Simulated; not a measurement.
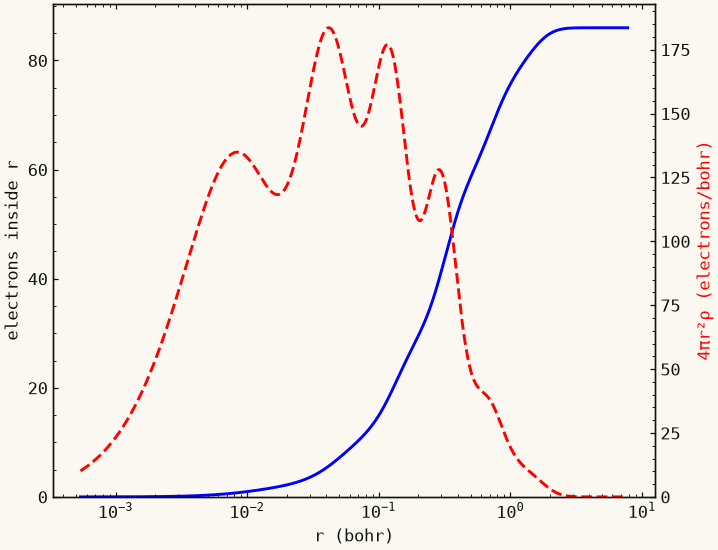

System: the neptunium ion Np⁷⁺, configuration [Xe] 4f14 5d10 5f1 6s2 6p5. All numbers are computed, not measured: scalar-relativistic Kohn-Sham, SCAN, spin-unpolarised, spherical densities, finite nucleus (the in-house radial solver).

```
Z 93
configuration [Hg] 5f1 6p5 7s0 6d0
relativity scalar-relativistic
functional scan,scan
spin unpolarised
nucleus finite rms 5.7436 fm
c 137.035999084
```

The plot shows the number of electrons inside radius r (solid) and the radial density 4πr²ρ (dashed).

> What does the plot show?

The count levels off at 86 electrons. Half of them lie within 0.312 bohr, 90 % within 1.10 bohr and 99 % within 2.08 bohr. The radial density has minima at 0.0169, 0.0738 and 0.205 bohr, where the count stands at 1.8, 10.9 and 30.1; these part the shells that the density resolves.

Time and hardware: the run behind this took 0.22 s (wall time) on one thread (processor not recorded).
